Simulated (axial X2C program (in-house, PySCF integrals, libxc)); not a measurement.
## Run report: IV⁻, relativistic diatomic calculation

System: IV⁻, single determinant with M_S = 5/2 and |Λ| = 0.
Method: HF, spin-free X2C-1e, I dyall-acv3z, V dyall-acv3z (cores contracted) (axial X2C program (in-house, PySCF integrals, libxc)).

Summary:

| quantity | value |
| --- | --- |
| outcome | converged |
| largest ⟨S²⟩ along the curve | 8.76 |
| hardware | 1 thread of Arm Neoverse V1, 24 GiB of memory available, shared host |
| wall time | 3.6 s |

Notes:

Hartree–Fock lacks correlation, so it usually binds too weakly. To bear in mind: 5 of the 10 points asked for were kept.

The input:
```
{"zs": [53, 23], "q": -1, "bas": ["dyall-acv3z", "dyall-acv3z"], "levels": ["PBE0", "HF", "r2SCAN"], "cc": true, "r0": 2.67, "thr": -2.0, "nmax": 90, "npts": 10, "nst": 2, "ntry": 6}
```

The line is the task of a batch: nuclear charges, charge, bases, the levels to run, a first guess of the distance and further settings. This report covers HF without spin-orbit coupling. The log is that of the reference distance 2.791 Å.

Launched within a batch (the task file carries these settings):
```bash
python <driver script> task.json out
```

The program's output:
```
spin-free X2C-1e  HF
basis functions 265  fitting functions 1371  grid points 5806
iter        total energy     max residual
   1      -8060.979847807     2.12e-01
   2      -8061.013303096     8.45e-03
   3      -8061.016073566     4.92e-03
   4      -8061.016843522     2.90e-03
   5      -8061.017228595     1.73e-03
   6      -8061.017465019     5.73e-04
   7      -8061.017524166     2.96e-04
   8      -8061.017548667     1.68e-04
   9      -8061.017553205     6.34e-05
  10      -8061.017553714     1.80e-05
  11      -8061.017553765     6.35e-06
  12      -8061.017553770     2.54e-06
  13      -8061.017553771     9.47e-07
converged
one-electron -11535.54203057  Coulomb 3468.75742538  exact exchange -225.35692569  xc functional 0.00000000  nuclear repulsion 231.12397711
correlated 13  virtual 377  natural virtual 89  E(MP2) -0.228218382  MP2 remainder -0.013480458
iter   CCSD correlation   residual
   1     -0.231040104   1.03e-01
   2     -0.237566147   4.38e-02
   3     -0.238690024   2.02e-02
   4     -0.239007089   1.16e-02
   5     -0.239162207   6.37e-03
   6     -0.239209111   3.55e-03
   7     -0.239220776   1.60e-03
   8     -0.239218389   6.26e-04
   9     -0.239218932   3.03e-04
  10     -0.239220132   1.30e-04
  11     -0.239220649   6.08e-05
  12     -0.239220770   2.99e-05
  13     -0.239220936   1.66e-05
  14     -0.239221026   8.29e-06
  15     -0.239221091   4.71e-06
  16     -0.239221116   3.07e-06
  17     -0.239221143   2.03e-06
  18     -0.239221165   1.16e-06
  19     -0.239221181   5.92e-07
(T) -0.009997128784495456  T1 0.0402  D1 0.0882  max T2 0.032
```

The points of the curve:

| R (Å) | E (hartree) | dipole (D; origin at the first atom, positive when the second is positive) | highest filled (eV) | lowest empty (eV) |
| --- | --- | --- | --- | --- |
| 2.623 | −8061.010287 | −8.87 | −1.22 | 2.02 |
| 2.707 | −8061.014804 | −8.74 | −1.28 | 2.02 |
| 2.791 | −8061.017554 | −8.58 | −1.35 | 2.02 |
| 2.889 | −8061.019140 | −8.37 | −1.43 | 2.02 |
| 2.986 | −8061.019488 | −8.14 | −1.52 | 2.01 |

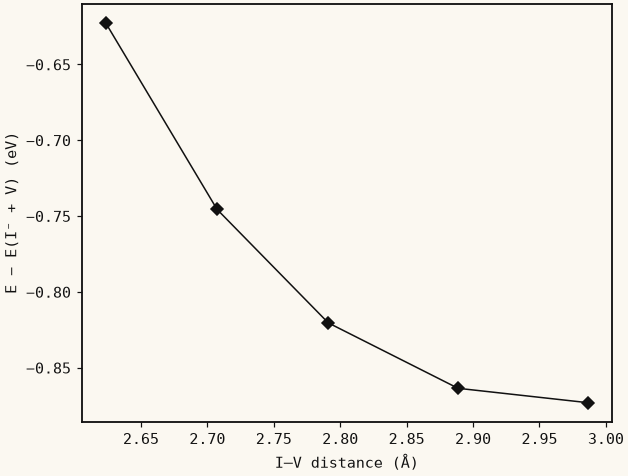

*Energy at 5 bond lengths, for one set of occupations held fixed; the line joins the points.*

The lowest point is at 2.99 Å, the end of the range, so no minimum is bracketed. The lowest point lies 0.87 eV below I⁻ + V.

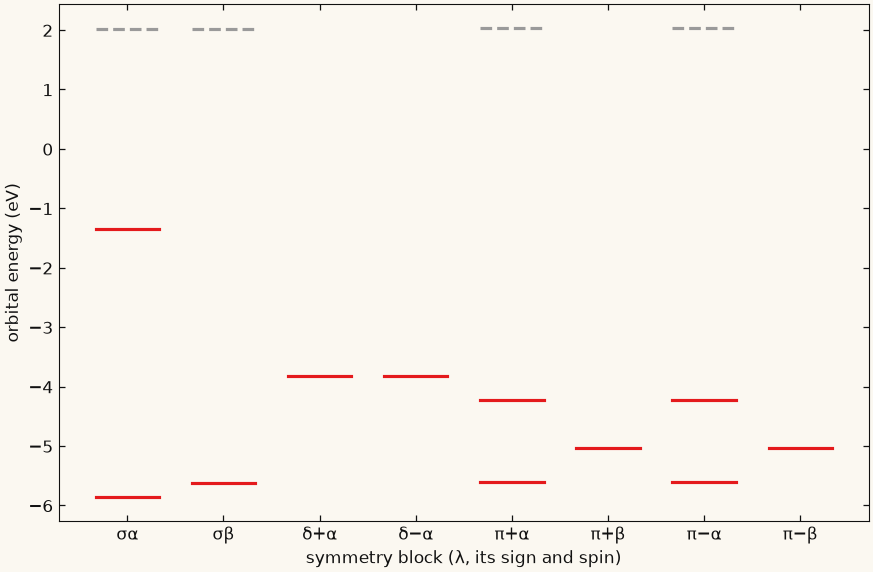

*Orbital energies near the frontier at 2.79 Å, filled (solid) and empty (dashed); a label such as π−α means λ = −1 and α spin.*

The highest filled orbital (σα; 60 % V s, 30 % V p) lies at −1.35 eV, the lowest empty one (σα; 98 % V p) at 2.02 eV.
